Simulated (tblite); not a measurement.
**Run report: C$_{4}$H$_{14}$N$_{2}$Si$_{3}$, geometry relaxation (part 1 of 2)**

C$_{4}$H$_{14}$N$_{2}$Si$_{3}$, SMILES C[SiH2]N([SiH3])[SiH2]CCC#N, computed with GFN2-xTB geometry optimisation, gas phase (tblite 0.8.0).

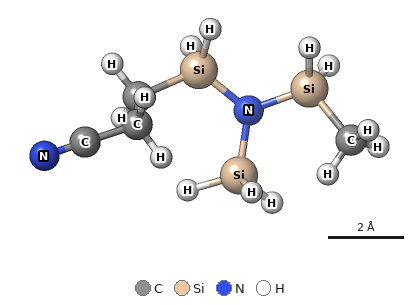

*The input geometry (ball-and-stick view, seen at a tilt).*

Bond lengths as drawn: C–C 1.48 to 1.50 Å, C–H 1.09 to 1.13 Å, C–N 1.16 Å, C–Si 1.83 to 1.85 Å, H–Si 1.46 to 1.49 Å and N–Si 1.72 to 1.76 Å.

**Input**
```
{"job": {"kind": "relax", "xc": "GFN2-xTB", "basis": "xTB"}, "charge": 0, "multiplicity": 1}
C     -3.282100     1.041700     0.516600
Si    -2.328400    -0.499400     0.872700
N     -0.872200    -0.561300    -0.084700
Si    -0.648100     0.700700    -1.285800
Si     0.478000    -1.468400     0.468000
C      2.143300    -0.928900    -0.078300
C      2.519600     0.481200     0.269400
C      3.890100     0.697000    -0.243500
N      4.961400     0.871000    -0.642500
H     -4.221000     0.746000     0.015300
H     -3.440000     1.592500     1.449300
H     -2.690900     1.647800    -0.193100
H     -2.003100    -0.582700     2.322200
H     -3.164600    -1.694800     0.582600
H     -0.595400     2.013500    -0.607900
H      0.561700     0.518200    -2.086900
H     -1.782400     0.746400    -2.218700
H      0.316300    -2.857100    -0.024300
H      0.488400    -1.550000     1.935900
H      2.298900    -1.172200    -1.137500
H      2.879100    -1.567500     0.491800
H      1.894000     1.266100    -0.159200
H      2.592600     0.587400     1.394900
```

The first line tells a small driver script what to run in tblite; the rest is the geometry in Å.

Machine: 1 CPU thread, shared host.

Launch command:
```bash
OMP_NUM_THREADS=1 python <driver script> task.json out
```

**Output**
```
step      E/eV     max force
  0    -727.67775    2.081
  1    -727.85253    3.528
  2    -727.77208    5.800
  3    -727.95728    0.679
  4    -727.98288    0.380
  5    -728.02733    0.753
  6    -728.04277    0.386
  7    -728.05840    0.282
  8    -728.07435    0.493
  9    -728.09197    0.608
 10    -728.10591    0.414
 11    -728.11771    0.247
 12    -728.12782    0.300
 13    -728.13634    0.351
 14    -728.14328    0.244
 15    -728.14914    0.165
 16    -728.15550    0.253
 17    -728.16390    0.353
 18    -728.17288    0.354
 19    -728.17952    0.179
 20    -728.18342    0.147
 21    -728.18608    0.149
 22    -728.18901    0.184
 23    -728.19202    0.151
 24    -728.19410    0.106
 25    -728.19504    0.057
 26    -728.19551    0.055
 27    -728.19595    0.050
 28    -728.19651    0.076
 29    -728.19717    0.076
 30    -728.19774    0.062
 31    -728.19814    0.039
 32    -728.19846    0.046
 33    -728.19883    0.068
 34    -728.19928    0.072
 35    -728.19972    0.049
 36    -728.20010    0.041
 37    -728.20046    0.055
 38    -728.20087    0.069
 39    -728.20132    0.054
 40    -728.20176    0.039
 41    -728.20214    0.035
 42    -728.20245    0.045
 43    -728.20272    0.042
 44    -728.20297    0.035
 45    -728.20325    0.036
 46    -728.20357    0.055
 47    -728.20386    0.057
 48    -728.20407    0.040
 49    -728.20423    0.026
 50    -728.20444    0.049
 51    -728.20473    0.061
 52    -728.20500    0.059
 53    -728.20520    0.037
 54    -728.20536    0.041
 55    -728.20556    0.067
 56    -728.20585    0.076
 57    -728.20618    0.055
 58    -728.20642    0.032
 59    -728.20660    0.037
 60    -728.20680    0.057
 61    -728.20709    0.067
 62    -728.20744    0.056
 63    -728.20777    0.046
 64    -728.20807    0.062
 65    -728.20839    0.075
 66    -728.20872    0.066
 67    -728.20903    0.045
 68    -728.20933    0.047
 69    -728.20971    0.073
 70    -728.21030    0.099
 71    -728.21123    0.109
 72    -728.21227    0.100
 73    -728.21264    0.098
 74    -728.21297    0.148
 75    -728.21405    0.084
 76    -728.21458    0.048
 77    -728.21546    0.063
 78    -728.21595    0.052
 79    -728.21654    0.061
 80    -728.21731    0.068
 81    -728.21803    0.125
 82    -728.21956    0.080
 83    -728.22106    0.097
 84    -728.22240    0.125
 85    -728.22361    0.129
 86    -728.22492    0.113
 87    -728.22673    0.071
 88    -728.22790    0.073
 89    -728.22882    0.090
 90    -728.23013    0.089
 91    -728.23148    0.063
 92    -728.23257    0.057
 93    -728.23336    0.081
 94    -728.23359    0.105
 95    -728.23469    0.063
 96    -728.23545    0.061
 97    -728.23654    0.067
 98    -728.23730    0.059
 99    -728.23814    0.062
100    -728.23891    0.060
101    -728.23966    0.045
102    -728.24029    0.048
103    -728.24108    0.056
104    -728.24200    0.058
105    -728.24301    0.129
106    -728.24336    0.353
107    -728.24437    0.085
108    -728.24483    0.081
109    -728.24538    0.033
110    -728.24573    0.050
111    -728.24617    0.057
112    -728.24661    0.047
113    -728.24691    0.032
114    -728.24711    0.029
115    -728.24729    0.030
116    -728.24748    0.027
117    -728.24768    0.030
118    -728.24788    0.025
119    -728.24806    0.024
120    -728.24822    0.024
121    -728.24839    0.023
122    -728.24854    0.020
123    -728.24866    0.026
124    -728.24880    0.028
125    -728.24896    0.026
126    -728.24916    0.030
127    -728.24933    0.027
128    -728.24945    0.023
129    -728.24955    0.023
130    -728.24967    0.027
131    -728.24982    0.030
132    -728.25000    0.029
133    -728.25018    0.029
134    -728.25036    0.029
135    -728.25058    0.029
136    -728.25083    0.036
137    -728.25108    0.040
138    -728.25134    0.035
139    -728.25155    0.031
140    -728.25176    0.034
141    -728.25195    0.029
142    -728.25219    0.032
143    -728.25247    0.031
144    -728.25280    0.029
145    -728.25308    0.029
146    -728.25330    0.028
147    -728.25350    0.029
148    -728.25369    0.028
149    -728.25386    0.025
150    -728.25398    0.025
151    -728.25409    0.023
152    -728.25420    0.022
153    -728.25433    0.023
154    -728.25444    0.021
155    -728.25457    0.020
156    -728.25467    0.023
157    -728.25475    0.017
158    -728.25480    0.014
159    -728.25484    0.013
160    -728.25487    0.013
161    -728.25491    0.018
162    -728.25495    0.022
163    -728.25499    0.021
164    -728.25504    0.016
165    -728.25510    0.018
166    -728.25519    0.024
167    -728.25529    0.021
168    -728.25538    0.015
169    -728.25544    0.015
170    -728.25548    0.015
171    -728.25552    0.013
172    -728.25556    0.014
173    -728.25560    0.011
174    -728.25563    0.013
175    -728.25566    0.009
```

**Trajectory as extended XYZ (Å, eV, eV/Å), 10 of the 176 frames kept, from step=0 to step=175**
```
23
Properties=species:S:1:pos:R:3:forces:R:3 step=0 energy=-727.67775
C    -3.2821    1.0417    0.5166   -0.2580   0.6150  -0.6470
Si   -2.3284   -0.4994    0.8727    0.1320  -1.4750   0.7410
N    -0.8722   -0.5613   -0.0847    0.0560   0.8670  -0.3050
Si   -0.6481    0.7007   -1.2858   -0.1040   0.1960  -0.3380
Si    0.4780   -1.4684    0.4680   -1.1140  -1.4420   0.6610
C     2.1433   -0.9289   -0.0783    1.5970  -0.8320   0.0180
C     2.5196    0.4812    0.2694    1.8670   0.7580   0.5180
C     3.8901    0.6970   -0.2435    0.6020   0.4560  -0.1220
N     4.9614    0.8710   -0.6425   -1.5740  -0.3450   0.5500
H    -4.2210    0.7460    0.0153    0.3520   0.6020   0.5210
H    -3.4400    1.5925    1.4493   -0.3260  -0.0150  -0.5830
H    -2.6909    1.6478   -0.1931   -0.7650  -0.0230   0.5890
H    -2.0031   -0.5827    2.3222    0.0770   0.0490  -0.3200
H    -3.1646   -1.6948    0.5826    0.2920   0.1600  -0.0620
H    -0.5954    2.0135   -0.6079    0.2170  -0.0810  -0.0560
H     0.5617    0.5182   -2.0869   -0.0300  -0.1400   0.1120
H    -1.7824    0.7464   -2.2187    0.0510  -0.1700   0.0830
H     0.3163   -2.8571   -0.0243   -0.0470   0.1390   0.0090
H     0.4884   -1.5500    1.9359   -0.0520   0.1540   0.0310
H     2.2989   -1.1722   -1.1375    0.0470   0.3090   0.2140
H     2.8791   -1.5675    0.4918   -0.6150   0.3010  -0.6720
H     1.8940    1.2661   -0.1592   -0.1290  -0.1520   0.1260
H     2.5926    0.5874    1.3949   -0.2760   0.0700  -1.0670
23
Properties=species:S:1:pos:R:3:forces:R:3 step=19 energy=-728.17952
C    -3.3827    1.0549    0.5549    0.0170  -0.0540   0.0510
Si   -2.2921   -0.4736    0.8683   -0.0680   0.0380  -0.0110
N    -0.7671   -0.3728    0.0068    0.0390   0.0730   0.1270
Si   -0.5866    0.7209   -1.3439   -0.0500   0.0030  -0.0270
Si    0.4600   -1.4928    0.5175    0.1340  -0.0040  -0.0630
C     2.2035   -0.9909   -0.0637    0.0510   0.1430   0.0030
C     2.5904    0.4442    0.3113    0.0060   0.0400  -0.0120
C     3.9088    0.7442   -0.1885    0.0540  -0.0200  -0.0710
N     4.9480    0.9371   -0.6294   -0.1410  -0.0080   0.1100
H    -4.3352    0.7880    0.1068    0.0500  -0.0740  -0.0050
H    -3.6098    1.5612    1.4882    0.0200  -0.0030   0.0120
H    -2.9054    1.7740   -0.1022   -0.0020  -0.0080   0.0300
H    -1.9655   -0.5844    2.2999   -0.0380   0.0250  -0.0930
H    -2.9486   -1.7130    0.4224   -0.0090   0.0570   0.0210
H    -0.4413    2.0848   -0.8005    0.0290  -0.0720  -0.0900
H     0.5869    0.3238   -2.1204   -0.0410   0.0410  -0.0020
H    -1.7848    0.6106   -2.1732    0.0020   0.0380  -0.0480
H     0.1771   -2.8135   -0.0469   -0.0260  -0.0900  -0.0160
H     0.4462   -1.5478    1.9825    0.0290   0.0320   0.0130
H     2.2902   -1.0913   -1.1456   -0.0440  -0.0590  -0.0120
H     2.9432   -1.6691    0.3617   -0.0670  -0.0720   0.0410
H     1.8865    1.1476   -0.1468    0.0500  -0.0050   0.1020
H     2.5736    0.5851    1.3968    0.0070  -0.0190  -0.0610
23
Properties=species:S:1:pos:R:3:forces:R:3 step=39 energy=-728.20132
C    -3.3967    1.0517    0.5857    0.0220  -0.0060  -0.0150
Si   -2.2740   -0.4502    0.8702   -0.0070  -0.0190   0.0030
N    -0.7432   -0.3144    0.0225   -0.0220   0.0010   0.0220
Si   -0.6016    0.7109   -1.3900   -0.0110  -0.0400   0.0120
Si    0.4648   -1.4710    0.5054   -0.0100   0.0160   0.0020
C     2.2087   -0.9924   -0.0769    0.0050  -0.0150  -0.0100
C     2.6062    0.4272    0.3326    0.0030  -0.0070   0.0160
C     3.9159    0.7500   -0.1690   -0.0420  -0.0260   0.0220
N     4.9589    0.9694   -0.5834    0.0360   0.0170  -0.0150
H    -4.3269    0.7430    0.1182    0.0170   0.0300   0.0120
H    -3.6525    1.5358    1.5236    0.0090  -0.0290  -0.0240
H    -2.9354    1.7953   -0.0559   -0.0160   0.0030   0.0200
H    -1.9613   -0.5954    2.2968    0.0100   0.0230  -0.0230
H    -2.9327   -1.6786    0.4008    0.0090   0.0090   0.0010
H    -0.4124    2.0941   -0.9349   -0.0020   0.0220   0.0140
H     0.5481    0.2794   -2.1778    0.0280  -0.0130  -0.0210
H    -1.8104    0.5979   -2.2019   -0.0380  -0.0020  -0.0130
H     0.1375   -2.7973   -0.0286    0.0070  -0.0190  -0.0170
H     0.4841   -1.5081    1.9718   -0.0070   0.0180   0.0160
H     2.2970   -1.0901   -1.1586   -0.0050   0.0000  -0.0010
H     2.9176   -1.7010    0.3541    0.0030   0.0200  -0.0200
H     1.8903    1.1483   -0.0699    0.0070   0.0210  -0.0070
H     2.6132    0.5225    1.4213    0.0060  -0.0040   0.0230
23
Properties=species:S:1:pos:R:3:forces:R:3 step=58 energy=-728.20642
C    -3.3849    1.0594    0.5937   -0.0040   0.0050  -0.0080
Si   -2.2742   -0.4527    0.8600    0.0010   0.0070   0.0140
N    -0.7563   -0.3307   -0.0099   -0.0070   0.0010   0.0100
Si   -0.6347    0.6779   -1.4355   -0.0020  -0.0220   0.0080
Si    0.4670   -1.4585    0.4988   -0.0050   0.0000  -0.0020
C     2.2054   -0.9777   -0.0940    0.0080  -0.0020   0.0070
C     2.6230    0.4181    0.3735   -0.0010   0.0120  -0.0110
C     3.9289    0.7501   -0.1304    0.0050  -0.0090   0.0210
N     4.9708    0.9808   -0.5419    0.0190   0.0090  -0.0190
H    -4.2997    0.7800    0.0813    0.0070   0.0130  -0.0190
H    -3.6728    1.4946    1.5456   -0.0050  -0.0050  -0.0100
H    -2.9006    1.8339    0.0088   -0.0050  -0.0020   0.0080
H    -1.9338   -0.5600    2.2821    0.0060  -0.0200   0.0110
H    -2.9414   -1.6862    0.4193    0.0010   0.0160   0.0070
H    -0.4298    2.0648   -0.9934    0.0040  -0.0020  -0.0090
H     0.4996    0.2310   -2.2399    0.0040   0.0020   0.0010
H    -1.8669    0.5629   -2.2150    0.0030   0.0050   0.0020
H     0.1627   -2.8026   -0.0042   -0.0100  -0.0160  -0.0080
H     0.4834   -1.4502    1.9661    0.0070  -0.0060   0.0080
H     2.2764   -1.0299   -1.1803   -0.0030   0.0110   0.0170
H     2.9132   -1.7102    0.2955    0.0120   0.0040  -0.0110
H     1.9111    1.1636    0.0099   -0.0170   0.0200  -0.0030
H     2.6490    0.4687    1.4660   -0.0190  -0.0210  -0.0140
23
Properties=species:S:1:pos:R:3:forces:R:3 step=78 energy=-728.21595
C    -3.3356    1.0987    0.5948   -0.0160   0.0210   0.0010
Si   -2.2691   -0.4380    0.8955   -0.0040   0.0130   0.0120
N    -0.7729   -0.3693   -0.0155    0.0010  -0.0100  -0.0020
Si   -0.6914    0.5764   -1.4866   -0.0020   0.0080   0.0000
Si    0.4820   -1.4631    0.4904    0.0120  -0.0180  -0.0050
C     2.1855   -0.9210   -0.1507    0.0180  -0.0050  -0.0200
C     2.6255    0.4236    0.4335   -0.0130   0.0080  -0.0110
C     3.9371    0.7686   -0.0476    0.0410  -0.0020   0.0240
N     4.9837    1.0030   -0.4461   -0.0380   0.0070   0.0050
H    -4.1125    0.8927   -0.1363    0.0340   0.0330   0.0200
H    -3.8279    1.4052    1.5136   -0.0060  -0.0210  -0.0470
H    -2.7569    1.9427    0.2316   -0.0070  -0.0320   0.0300
H    -1.8850   -0.5380    2.3064   -0.0070   0.0140   0.0120
H    -3.0091   -1.6461    0.5042    0.0290  -0.0140  -0.0010
H    -0.4322    1.9751   -1.1136   -0.0070  -0.0170  -0.0130
H     0.3969    0.0757   -2.3229   -0.0160   0.0060  -0.0060
H    -1.9578    0.4510   -2.2064    0.0020   0.0190   0.0080
H     0.2031   -2.8242    0.0165   -0.0090   0.0070  -0.0120
H     0.5428   -1.4374    1.9569   -0.0210  -0.0020  -0.0020
H     2.1934   -0.8526   -1.2373   -0.0010  -0.0190  -0.0100
H     2.9208   -1.6822    0.1108    0.0020  -0.0030   0.0420
H     1.9268    1.2108    0.1385   -0.0230  -0.0010  -0.0130
H     2.6479    0.3754    1.5261    0.0330   0.0070  -0.0130
```

Timing: a run of the GFN2-xTB geometry optimisation behind this (23 atoms in its input) needed 4 s of wall time on one thread of Intel Xeon, with a peak memory of 0.18 GiB. The machine was shared with other jobs.
